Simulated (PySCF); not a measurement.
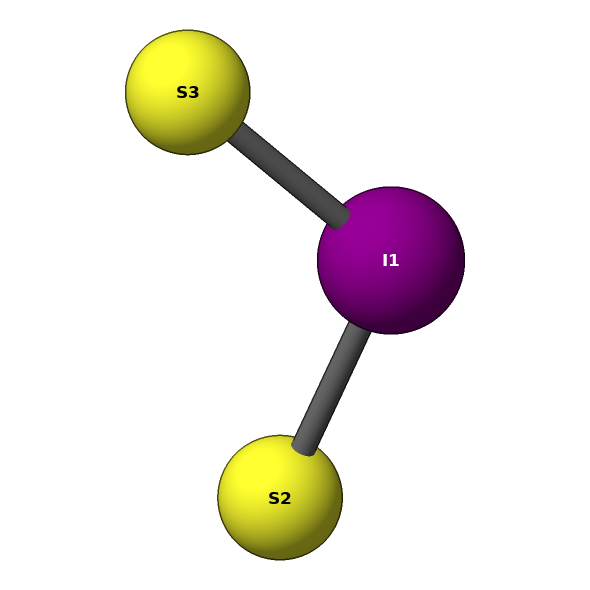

The questions are on atomic polar tensor charges. The species has charge −1 and is a spin singlet. The geometry was computed by an optimisation with PBE0/def2-TZVPD with core potentials. Level of theory: RKS-based PBE0, I def2-TZVPD with ECP28, S def2-TZVPD; scalar-relativistic core potentials; density fitting (PySCF 2.14.0).

List the atomic polar tensor charges.

```
atom  value (e)
  I1       0.44
  S2      −0.72
  S3      −0.72
```

Cost: the PySCF run behind this (3 atoms in its input) took 24 s on 4 threads (processor not recorded).
